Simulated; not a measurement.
# Molecular dynamics of Si₂H₅Cl (part 1 of 2)

The run: molecular dynamics of Si₂H₅Cl. Method and program: RKS B3LYP-D4/6-31G*.

It belongs to a series of runs on one base structure; here: dynamics from the last frame of an earlier run. Figures and captions count atoms from 1; the log counts them from 0 in places.

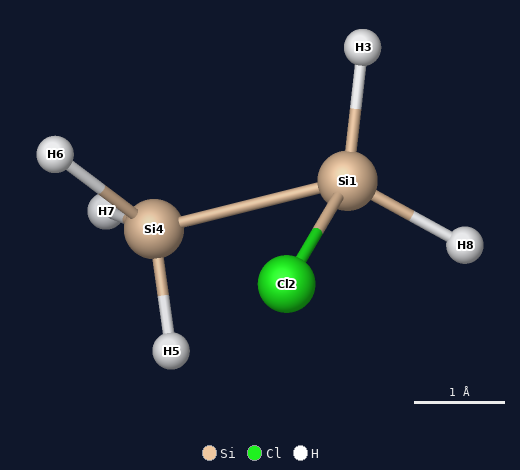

Figure 1. The input geometry (ball-and-stick view, seen at a tilt; atoms are numbered from 1 in the order of the input). Bond lengths as drawn: Cl–Si 2.11 Å, H–Si 1.38 to 1.63 Å and Si–Si 2.38 Å.

## Summary

- outcome: finished
- mean temperature over the second half: 486 K
- trajectory: 166 steps, 83 fs
- ensemble: nvt_langevin
- temperature in the input: 300.0 K
- time step: 0.5 fs
- potential energy (last step): −28360.6794 eV
- mean-field energy (last step): −28360.3965 eV
- largest force (length of the vector) (last step): 1.406 eV/Å
- hardware: 1 thread of Arm Neoverse V1, 24 GiB of memory available, shared host
- wall time: 8.7 min
- peak memory: 0.13 GiB

So short a trajectory is not equilibrated. The logged temperature at the start can lie below the typed one, since it is counted over all degrees of freedom. The mean temperature stays far from the 300 K of the thermostat over the second half: the run isn't equilibrated.

## Input file
```yaml
crystal:
  periodic: [false, false, false]
  atoms:
    - { symbol: Si, position_ang: [0.249294, -0.205405, -0.114323] }
    - { symbol: Cl, position_ang: [-0.545838, -0.056138, 1.831857] }
    - { symbol: H, position_ang: [1.700946, 0.094737, -0.380033] }
    - { symbol: Si, position_ang: [-1.085618, 1.738839, -0.40983] }
    - { symbol: H, position_ang: [-2.265401, 1.12334, -0.052071] }
    - { symbol: H, position_ang: [-0.389236, 2.977438, 0.390335] }
    - { symbol: H, position_ang: [-1.430242, 2.418884, -1.662586] }
    - { symbol: H, position_ang: [-0.120823, -1.650756, -0.420134] }
basis:
  gaussian: { orbitals: "6-31G*" }
hamiltonian:
  xc: b3lyp
  dispersion: d4
md:
  timestep: 0.5
  n_steps: 166
  ensemble: nvt_langevin
  temperature: 300.0
  initial_velocities: maxwell_boltzmann
  seed: 879280
  friction: 0.01
```

Command:
```bash
dft run input.yaml --threads 1 --pin off --max-ram 2048MiB --backend cpu --events-out ev --progress --plain --runs-dir out
```

## The program's output
```
Engine: dft, aarch64-unknown-linux-gnu
Functional definition: B3LYP
  parameter a0 = 0.2
  parameter ax = 0.72
  parameter ac = 0.81
  exchange = (1 - a0 - ax)*slater_x + ax*b88_x + a0*exact_x
  correlation = (1 - ac)*vwn_rpa_c + ac*lyp_c
708 factors; integrals over basis functions are off by at most 7.3e-4 eV
mean field evaluation 1: about -28358.7617 eV, gradient 1.2e1 eV
mean field evaluation 2: about -28359.0140 eV, gradient 1.0e1 eV
mean field evaluation 4: about -28359.3228 eV, gradient 4.7e-1 eV
mean field evaluation 8: about -28359.3362 eV, gradient 1.8e-2 eV
mean field -28359.33624044 eV, -1042.1863841875 hartree, gradient 2.4e-5 eV, S^2 0.000000; 0 other end points of the search recorded, 0 dependent functions left out
the calculation of the forces begins
reference -28359.33649055 eV, -1042.1863933792 hartree; 25, 25 occupied and 42, 42 virtual orbitals, 708 factors
md step     0: t =     0.00 fs  T =   262.5 K  F+E_penalty+E_count = -28359.64252664 eV  E_kin = 0.271446 eV  (23 SCF iters)
these checks for a lower state are left out or cut short: starts, cluster_reference, orbital_swaps, neighbouring_geometries, increment
708 factors; integrals over basis functions are off by at most 7.5e-4 eV
mean field evaluation 16: about -28359.3647 eV, gradient 5.5e-1 eV
mean field -28359.37878063 eV, -1042.1879475107 hartree, gradient 2.6e-5 eV, S^2 0.000000; 0 other end points of the search recorded, 0 dependent functions left out
the calculation of the forces begins
reference -28359.37903064 eV, -1042.1879566985 hartree; 25, 25 occupied and 42, 42 virtual orbitals, 708 factors
md step     1: t =     0.50 fs  T =   293.3 K  F+E_penalty+E_count = -28359.68509513 eV  E_kin = 0.303274 eV  (26 SCF iters, 3 dispersion substeps)
[... from here on the SCF iterations and repeated set-up lines of each step are left out, up to the last step ...]
md step     2: t =     1.00 fs  T =   335.9 K  F+E_penalty+E_count = -28359.74019928 eV  E_kin = 0.347318 eV  (26 SCF iters, 3 dispersion substeps)
md step     3: t =     1.50 fs  T =   400.6 K  F+E_penalty+E_count = -28359.79603108 eV  E_kin = 0.414299 eV  (27 SCF iters, 3 dispersion substeps)
md step     4: t =     2.00 fs  T =   436.8 K  F+E_penalty+E_count = -28359.84705263 eV  E_kin = 0.451689 eV  (26 SCF iters, 3 dispersion substeps)
md step     5: t =     2.50 fs  T =   434.3 K  F+E_penalty+E_count = -28359.88833061 eV  E_kin = 0.449142 eV  (26 SCF iters, 3 dispersion substeps)
md step     6: t =     3.00 fs  T =   454.0 K  F+E_penalty+E_count = -28359.92094202 eV  E_kin = 0.469423 eV  (26 SCF iters, 3 dispersion substeps)
md step     7: t =     3.50 fs  T =   485.8 K  F+E_penalty+E_count = -28359.94493305 eV  E_kin = 0.502337 eV  (26 SCF iters, 3 dispersion substeps)
md step     8: t =     4.00 fs  T =   497.1 K  F+E_penalty+E_count = -28359.95923731 eV  E_kin = 0.514067 eV  (26 SCF iters, 3 dispersion substeps)
md step     9: t =     4.50 fs  T =   511.6 K  F+E_penalty+E_count = -28359.96525367 eV  E_kin = 0.529086 eV  (26 SCF iters, 3 dispersion substeps)
md step    10: t =     5.00 fs  T =   499.6 K  F+E_penalty+E_count = -28359.96575177 eV  E_kin = 0.516603 eV  (26 SCF iters, 3 dispersion substeps)
md step    11: t =     5.50 fs  T =   484.1 K  F+E_penalty+E_count = -28359.96544827 eV  E_kin = 0.500633 eV  (26 SCF iters, 3 dispersion substeps)
md step    12: t =     6.00 fs  T =   482.2 K  F+E_penalty+E_count = -28359.97018940 eV  E_kin = 0.498660 eV  (26 SCF iters, 3 dispersion substeps)
md step    13: t =     6.50 fs  T =   485.3 K  F+E_penalty+E_count = -28359.98436376 eV  E_kin = 0.501798 eV  (21 SCF iters, 3 dispersion substeps)
md step    14: t =     7.00 fs  T =   502.2 K  F+E_penalty+E_count = -28360.00871998 eV  E_kin = 0.519320 eV  (26 SCF iters, 3 dispersion substeps)
md step    15: t =     7.50 fs  T =   508.8 K  F+E_penalty+E_count = -28360.04134526 eV  E_kin = 0.526145 eV  (25 SCF iters, 3 dispersion substeps)
md step    16: t =     8.00 fs  T =   519.6 K  F+E_penalty+E_count = -28360.07872326 eV  E_kin = 0.537356 eV  (25 SCF iters, 3 dispersion substeps)
md step    17: t =     8.50 fs  T =   555.9 K  F+E_penalty+E_count = -28360.11542079 eV  E_kin = 0.574842 eV  (25 SCF iters, 3 dispersion substeps)
md step    18: t =     9.00 fs  T =   597.7 K  F+E_penalty+E_count = -28360.14375505 eV  E_kin = 0.618095 eV  (24 SCF iters, 3 dispersion substeps)
md step    19: t =     9.50 fs  T =   630.6 K  F+E_penalty+E_count = -28360.15805622 eV  E_kin = 0.652093 eV  (25 SCF iters, 3 dispersion substeps)
md step    20: t =    10.00 fs  T =   643.4 K  F+E_penalty+E_count = -28360.15785123 eV  E_kin = 0.665350 eV  (25 SCF iters, 3 dispersion substeps)
md step    21: t =    10.50 fs  T =   625.9 K  F+E_penalty+E_count = -28360.14559754 eV  E_kin = 0.647214 eV  (25 SCF iters, 3 dispersion substeps)
md step    22: t =    11.00 fs  T =   629.8 K  F+E_penalty+E_count = -28360.12392482 eV  E_kin = 0.651224 eV  (25 SCF iters, 3 dispersion substeps)
md step    23: t =    11.50 fs  T =   590.0 K  F+E_penalty+E_count = -28360.09533076 eV  E_kin = 0.610142 eV  (24 SCF iters, 3 dispersion substeps)
md step    24: t =    12.00 fs  T =   544.3 K  F+E_penalty+E_count = -28360.06395903 eV  E_kin = 0.562878 eV  (25 SCF iters, 3 dispersion substeps)
md step    25: t =    12.50 fs  T =   517.9 K  F+E_penalty+E_count = -28360.03668741 eV  E_kin = 0.535519 eV  (25 SCF iters, 3 dispersion substeps)
md step    26: t =    13.00 fs  T =   509.4 K  F+E_penalty+E_count = -28360.01539576 eV  E_kin = 0.526791 eV  (25 SCF iters, 3 dispersion substeps)
md step    27: t =    13.50 fs  T =   492.0 K  F+E_penalty+E_count = -28359.99883067 eV  E_kin = 0.508749 eV  (27 SCF iters, 3 dispersion substeps)
md step    28: t =    14.00 fs  T =   499.6 K  F+E_penalty+E_count = -28359.98939901 eV  E_kin = 0.516670 eV  (27 SCF iters, 3 dispersion substeps)
md step    29: t =    14.50 fs  T =   471.8 K  F+E_penalty+E_count = -28359.98651451 eV  E_kin = 0.487875 eV  (27 SCF iters, 3 dispersion substeps)
md step    30: t =    15.00 fs  T =   460.4 K  F+E_penalty+E_count = -28359.98593425 eV  E_kin = 0.476051 eV  (26 SCF iters, 3 dispersion substeps)
md step    31: t =    15.50 fs  T =   445.2 K  F+E_penalty+E_count = -28359.98570370 eV  E_kin = 0.460349 eV  (26 SCF iters, 3 dispersion substeps)
md step    32: t =    16.00 fs  T =   455.5 K  F+E_penalty+E_count = -28359.98734821 eV  E_kin = 0.471051 eV  (27 SCF iters, 3 dispersion substeps)
md step    33: t =    16.50 fs  T =   463.1 K  F+E_penalty+E_count = -28359.99078677 eV  E_kin = 0.478890 eV  (26 SCF iters, 3 dispersion substeps)
md step    34: t =    17.00 fs  T =   452.0 K  F+E_penalty+E_count = -28359.99452260 eV  E_kin = 0.467451 eV  (26 SCF iters, 3 dispersion substeps)
md step    35: t =    17.50 fs  T =   435.5 K  F+E_penalty+E_count = -28359.99870202 eV  E_kin = 0.450388 eV  (26 SCF iters, 3 dispersion substeps)
md step    36: t =    18.00 fs  T =   421.2 K  F+E_penalty+E_count = -28360.00066076 eV  E_kin = 0.435558 eV  (26 SCF iters, 3 dispersion substeps)
md step    37: t =    18.50 fs  T =   405.9 K  F+E_penalty+E_count = -28359.99959701 eV  E_kin = 0.419751 eV  (25 SCF iters, 3 dispersion substeps)
md step    38: t =    19.00 fs  T =   395.8 K  F+E_penalty+E_count = -28359.99576770 eV  E_kin = 0.409246 eV  (25 SCF iters, 3 dispersion substeps)
md step    39: t =    19.50 fs  T =   377.7 K  F+E_penalty+E_count = -28359.99010211 eV  E_kin = 0.390550 eV  (25 SCF iters, 3 dispersion substeps)
md step    40: t =    20.00 fs  T =   383.9 K  F+E_penalty+E_count = -28359.98500436 eV  E_kin = 0.396954 eV  (25 SCF iters, 3 dispersion substeps)
md step    41: t =    20.50 fs  T =   358.0 K  F+E_penalty+E_count = -28359.98193898 eV  E_kin = 0.370199 eV  (25 SCF iters, 3 dispersion substeps)
md step    42: t =    21.00 fs  T =   375.1 K  F+E_penalty+E_count = -28359.98320867 eV  E_kin = 0.387875 eV  (25 SCF iters, 3 dispersion substeps)
md step    43: t =    21.50 fs  T =   384.9 K  F+E_penalty+E_count = -28359.99208080 eV  E_kin = 0.397991 eV  (25 SCF iters, 3 dispersion substeps)
md step    44: t =    22.00 fs  T =   387.4 K  F+E_penalty+E_count = -28360.01243830 eV  E_kin = 0.400644 eV  (25 SCF iters, 3 dispersion substeps)
md step    45: t =    22.50 fs  T =   406.7 K  F+E_penalty+E_count = -28360.04167653 eV  E_kin = 0.420539 eV  (25 SCF iters, 3 dispersion substeps)
md step    46: t =    23.00 fs  T =   444.0 K  F+E_penalty+E_count = -28360.07572161 eV  E_kin = 0.459165 eV  (25 SCF iters, 3 dispersion substeps)
md step    47: t =    23.50 fs  T =   465.3 K  F+E_penalty+E_count = -28360.10577337 eV  E_kin = 0.481207 eV  (25 SCF iters, 3 dispersion substeps)
md step    48: t =    24.00 fs  T =   493.3 K  F+E_penalty+E_count = -28360.12828490 eV  E_kin = 0.510079 eV  (25 SCF iters, 3 dispersion substeps)
md step    49: t =    24.50 fs  T =   504.5 K  F+E_penalty+E_count = -28360.14301898 eV  E_kin = 0.521653 eV  (25 SCF iters, 3 dispersion substeps)
md step    50: t =    25.00 fs  T =   477.8 K  F+E_penalty+E_count = -28360.15178011 eV  E_kin = 0.494105 eV  (25 SCF iters, 3 dispersion substeps)
md step    51: t =    25.50 fs  T =   487.8 K  F+E_penalty+E_count = -28360.16028678 eV  E_kin = 0.504404 eV  (25 SCF iters, 3 dispersion substeps)
md step    52: t =    26.00 fs  T =   480.9 K  F+E_penalty+E_count = -28360.16795524 eV  E_kin = 0.497314 eV  (25 SCF iters, 3 dispersion substeps)
md step    53: t =    26.50 fs  T =   492.9 K  F+E_penalty+E_count = -28360.17553637 eV  E_kin = 0.509682 eV  (25 SCF iters, 3 dispersion substeps)
md step    54: t =    27.00 fs  T =   494.6 K  F+E_penalty+E_count = -28360.18487904 eV  E_kin = 0.511469 eV  (25 SCF iters, 3 dispersion substeps)
md step    55: t =    27.50 fs  T =   495.1 K  F+E_penalty+E_count = -28360.19504555 eV  E_kin = 0.512010 eV  (25 SCF iters, 3 dispersion substeps)
md step    56: t =    28.00 fs  T =   479.0 K  F+E_penalty+E_count = -28360.20154746 eV  E_kin = 0.495347 eV  (25 SCF iters, 3 dispersion substeps)
md step    57: t =    28.50 fs  T =   477.5 K  F+E_penalty+E_count = -28360.20280358 eV  E_kin = 0.493742 eV  (24 SCF iters, 3 dispersion substeps)
md step    58: t =    29.00 fs  T =   499.0 K  F+E_penalty+E_count = -28360.20242072 eV  E_kin = 0.516018 eV  (26 SCF iters, 3 dispersion substeps)
md step    59: t =    29.50 fs  T =   496.9 K  F+E_penalty+E_count = -28360.20372378 eV  E_kin = 0.513855 eV  (25 SCF iters, 3 dispersion substeps)
md step    60: t =    30.00 fs  T =   496.9 K  F+E_penalty+E_count = -28360.20717827 eV  E_kin = 0.513786 eV  (25 SCF iters, 3 dispersion substeps)
md step    61: t =    30.50 fs  T =   503.4 K  F+E_penalty+E_count = -28360.21204203 eV  E_kin = 0.520531 eV  (27 SCF iters, 3 dispersion substeps)
md step    62: t =    31.00 fs  T =   551.8 K  F+E_penalty+E_count = -28360.21927112 eV  E_kin = 0.570639 eV  (26 SCF iters, 3 dispersion substeps)
md step    63: t =    31.50 fs  T =   527.0 K  F+E_penalty+E_count = -28360.22789569 eV  E_kin = 0.544986 eV  (26 SCF iters, 3 dispersion substeps)
md step    64: t =    32.00 fs  T =   537.9 K  F+E_penalty+E_count = -28360.23657692 eV  E_kin = 0.556201 eV  (27 SCF iters, 3 dispersion substeps)
md step    65: t =    32.50 fs  T =   516.5 K  F+E_penalty+E_count = -28360.24467458 eV  E_kin = 0.534078 eV  (26 SCF iters, 3 dispersion substeps)
md step    66: t =    33.00 fs  T =   520.2 K  F+E_penalty+E_count = -28360.25449981 eV  E_kin = 0.537921 eV  (26 SCF iters, 3 dispersion substeps)
md step    67: t =    33.50 fs  T =   504.7 K  F+E_penalty+E_count = -28360.26613196 eV  E_kin = 0.521924 eV  (26 SCF iters, 3 dispersion substeps)
md step    68: t =    34.00 fs  T =   519.3 K  F+E_penalty+E_count = -28360.27736935 eV  E_kin = 0.536988 eV  (27 SCF iters, 3 dispersion substeps)
md step    69: t =    34.50 fs  T =   542.2 K  F+E_penalty+E_count = -28360.28777693 eV  E_kin = 0.560647 eV  (26 SCF iters, 3 dispersion substeps)
md step    70: t =    35.00 fs  T =   547.3 K  F+E_penalty+E_count = -28360.29797004 eV  E_kin = 0.565934 eV  (25 SCF iters, 3 dispersion substeps)
md step    71: t =    35.50 fs  T =   577.2 K  F+E_penalty+E_count = -28360.30912660 eV  E_kin = 0.596847 eV  (21 SCF iters, 3 dispersion substeps)
md step    72: t =    36.00 fs  T =   571.3 K  F+E_penalty+E_count = -28360.32022610 eV  E_kin = 0.590801 eV  (21 SCF iters, 3 dispersion substeps)
md step    73: t =    36.50 fs  T =   554.8 K  F+E_penalty+E_count = -28360.33142320 eV  E_kin = 0.573741 eV  (21 SCF iters, 3 dispersion substeps)
md step    74: t =    37.00 fs  T =   578.9 K  F+E_penalty+E_count = -28360.34322953 eV  E_kin = 0.598622 eV  (21 SCF iters, 3 dispersion substeps)
md step    75: t =    37.50 fs  T =   571.1 K  F+E_penalty+E_count = -28360.35452971 eV  E_kin = 0.590578 eV  (21 SCF iters, 3 dispersion substeps)
md step    76: t =    38.00 fs  T =   584.9 K  F+E_penalty+E_count = -28360.36645002 eV  E_kin = 0.604808 eV  (25 SCF iters, 3 dispersion substeps)
md step    77: t =    38.50 fs  T =   599.2 K  F+E_penalty+E_count = -28360.37774198 eV  E_kin = 0.619596 eV  (24 SCF iters, 3 dispersion substeps)
md step    78: t =    39.00 fs  T =   609.6 K  F+E_penalty+E_count = -28360.38577175 eV  E_kin = 0.630407 eV  (26 SCF iters, 3 dispersion substeps)
md step    79: t =    39.50 fs  T =   596.6 K  F+E_penalty+E_count = -28360.39048595 eV  E_kin = 0.616950 eV  (25 SCF iters, 3 dispersion substeps)
md step    80: t =    40.00 fs  T =   579.4 K  F+E_penalty+E_count = -28360.39255078 eV  E_kin = 0.599160 eV  (25 SCF iters, 3 dispersion substeps)
md step    81: t =    40.50 fs  T =   572.2 K  F+E_penalty+E_count = -28360.39379485 eV  E_kin = 0.591684 eV  (25 SCF iters, 3 dispersion substeps)
md step    82: t =    41.00 fs  T =   558.7 K  F+E_penalty+E_count = -28360.39539835 eV  E_kin = 0.577707 eV  (25 SCF iters, 3 dispersion substeps)
md step    83: t =    41.50 fs  T =   538.6 K  F+E_penalty+E_count = -28360.39742426 eV  E_kin = 0.556963 eV  (25 SCF iters, 3 dispersion substeps)
md step    84: t =    42.00 fs  T =   553.2 K  F+E_penalty+E_count = -28360.40220416 eV  E_kin = 0.572003 eV  (25 SCF iters, 3 dispersion substeps)
md step    85: t =    42.50 fs  T =   535.9 K  F+E_penalty+E_count = -28360.40851732 eV  E_kin = 0.554174 eV  (25 SCF iters, 3 dispersion substeps)
md step    86: t =    43.00 fs  T =   533.4 K  F+E_penalty+E_count = -28360.41447704 eV  E_kin = 0.551564 eV  (21 SCF iters, 3 dispersion substeps)
md step    87: t =    43.50 fs  T =   563.4 K  F+E_penalty+E_count = -28360.42259845 eV  E_kin = 0.582589 eV  (21 SCF iters, 3 dispersion substeps)
md step    88: t =    44.00 fs  T =   567.4 K  F+E_penalty+E_count = -28360.43297327 eV  E_kin = 0.586750 eV  (21 SCF iters, 3 dispersion substeps)
md step    89: t =    44.50 fs  T =   565.4 K  F+E_penalty+E_count = -28360.44243318 eV  E_kin = 0.584688 eV  (21 SCF iters, 3 dispersion substeps)
md step    90: t =    45.00 fs  T =   567.2 K  F+E_penalty+E_count = -28360.44927162 eV  E_kin = 0.586572 eV  (21 SCF iters, 3 dispersion substeps)
md step    91: t =    45.50 fs  T =   561.2 K  F+E_penalty+E_count = -28360.45367060 eV  E_kin = 0.580310 eV  (21 SCF iters, 3 dispersion substeps)
md step    92: t =    46.00 fs  T =   557.1 K  F+E_penalty+E_count = -28360.45720337 eV  E_kin = 0.576073 eV  (21 SCF iters, 3 dispersion substeps)
md step    93: t =    46.50 fs  T =   560.0 K  F+E_penalty+E_count = -28360.45995580 eV  E_kin = 0.579079 eV  (21 SCF iters, 3 dispersion substeps)
md step    94: t =    47.00 fs  T =   529.7 K  F+E_penalty+E_count = -28360.46182541 eV  E_kin = 0.547752 eV  (21 SCF iters, 3 dispersion substeps)
md step    95: t =    47.50 fs  T =   562.1 K  F+E_penalty+E_count = -28360.46188191 eV  E_kin = 0.581283 eV  (21 SCF iters, 3 dispersion substeps)
md step    96: t =    48.00 fs  T =   548.5 K  F+E_penalty+E_count = -28360.45878187 eV  E_kin = 0.567141 eV  (21 SCF iters, 3 dispersion substeps)
md step    97: t =    48.50 fs  T =   523.7 K  F+E_penalty+E_count = -28360.45376531 eV  E_kin = 0.541532 eV  (21 SCF iters, 3 dispersion substeps)
md step    98: t =    49.00 fs  T =   495.4 K  F+E_penalty+E_count = -28360.44947879 eV  E_kin = 0.512299 eV  (21 SCF iters, 3 dispersion substeps)
md step    99: t =    49.50 fs  T =   487.9 K  F+E_penalty+E_count = -28360.44679875 eV  E_kin = 0.504567 eV  (25 SCF iters, 3 dispersion substeps)
md step   100: t =    50.00 fs  T =   469.3 K  F+E_penalty+E_count = -28360.44604632 eV  E_kin = 0.485328 eV  (21 SCF iters, 3 dispersion substeps)
md step   101: t =    50.50 fs  T =   499.2 K  F+E_penalty+E_count = -28360.45132642 eV  E_kin = 0.516262 eV  (21 SCF iters, 3 dispersion substeps)
md step   102: t =    51.00 fs  T =   517.3 K  F+E_penalty+E_count = -28360.46240917 eV  E_kin = 0.534908 eV  (21 SCF iters, 3 dispersion substeps)
md step   103: t =    51.50 fs  T =   528.5 K  F+E_penalty+E_count = -28360.47607704 eV  E_kin = 0.546491 eV  (21 SCF iters, 3 dispersion substeps)
md step   104: t =    52.00 fs  T =   520.3 K  F+E_penalty+E_count = -28360.49051676 eV  E_kin = 0.537985 eV  (22 SCF iters, 3 dispersion substeps)
md step   105: t =    52.50 fs  T =   532.9 K  F+E_penalty+E_count = -28360.50301986 eV  E_kin = 0.551022 eV  (21 SCF iters, 3 dispersion substeps)
md step   106: t =    53.00 fs  T =   566.8 K  F+E_penalty+E_count = -28360.51139555 eV  E_kin = 0.586156 eV  (21 SCF iters, 3 dispersion substeps)
md step   107: t =    53.50 fs  T =   565.8 K  F+E_penalty+E_count = -28360.51530522 eV  E_kin = 0.585041 eV  (21 SCF iters, 3 dispersion substeps)
md step   108: t =    54.00 fs  T =   565.9 K  F+E_penalty+E_count = -28360.51561143 eV  E_kin = 0.585149 eV  (25 SCF iters, 3 dispersion substeps)
md step   109: t =    54.50 fs  T =   555.6 K  F+E_penalty+E_count = -28360.51246649 eV  E_kin = 0.574548 eV  (21 SCF iters, 3 dispersion substeps)
md step   110: t =    55.00 fs  T =   574.4 K  F+E_penalty+E_count = -28360.50773060 eV  E_kin = 0.593966 eV  (21 SCF iters, 3 dispersion substeps)
md step   111: t =    55.50 fs  T =   591.2 K  F+E_penalty+E_count = -28360.50496904 eV  E_kin = 0.611379 eV  (21 SCF iters, 3 dispersion substeps)
md step   112: t =    56.00 fs  T =   574.4 K  F+E_penalty+E_count = -28360.50809250 eV  E_kin = 0.593991 eV  (21 SCF iters, 3 dispersion substeps)
md step   113: t =    56.50 fs  T =   573.5 K  F+E_penalty+E_count = -28360.51730666 eV  E_kin = 0.593030 eV  (21 SCF iters, 3 dispersion substeps)
md step   114: t =    57.00 fs  T =   558.0 K  F+E_penalty+E_count = -28360.53031611 eV  E_kin = 0.577014 eV  (21 SCF iters, 3 dispersion substeps)
md step   115: t =    57.50 fs  T =   546.2 K  F+E_penalty+E_count = -28360.54329309 eV  E_kin = 0.564814 eV  (21 SCF iters, 3 dispersion substeps)
md step   116: t =    58.00 fs  T =   534.2 K  F+E_penalty+E_count = -28360.55409621 eV  E_kin = 0.552386 eV  (21 SCF iters, 3 dispersion substeps)
md step   117: t =    58.50 fs  T =   545.3 K  F+E_penalty+E_count = -28360.56435259 eV  E_kin = 0.563898 eV  (21 SCF iters, 3 dispersion substeps)
md step   118: t =    59.00 fs  T =   549.9 K  F+E_penalty+E_count = -28360.57482736 eV  E_kin = 0.568679 eV  (21 SCF iters, 3 dispersion substeps)
```
